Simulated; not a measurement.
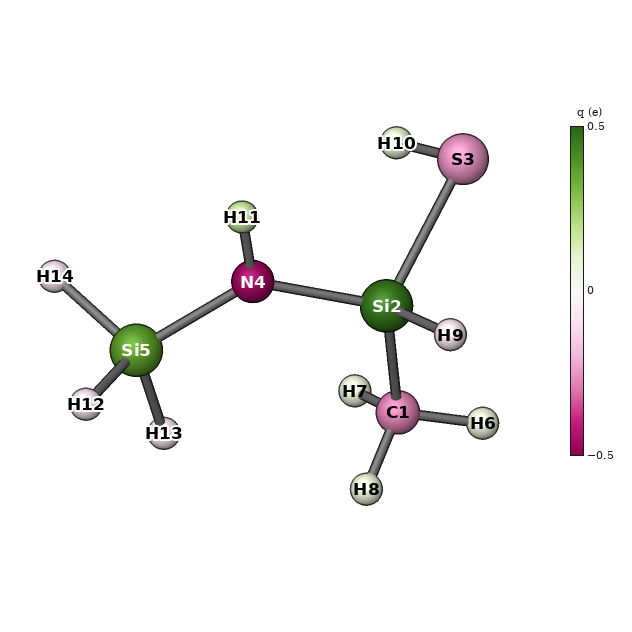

Atoms are coloured by their Mulliken charges. The geometry was computed by an optimisation with PBE-D4/def2-SVP. No frequency run is at hand to confirm it as a minimum. Method: RKS PBE-D4/def2-SVP.

List the Mulliken charges.

```tsv
atom	value (e)
C1	−0.28
Si2	0.46
S3	−0.26
N4	−0.47
Si5	0.37
H6	0.07
H7	0.07
H8	0.07
H9	−0.07
H10	0.09
H11	0.16
H12	−0.07
H13	−0.07
H14	−0.07
```

Mulliken values depend strongly on the basis set and can even reverse the polarity of a bond.

Run time: the run behind this (14 atoms in its input) needed 43 s on 2 threads of AMD EPYC 7R13. The host was shared, and the program was a development build.
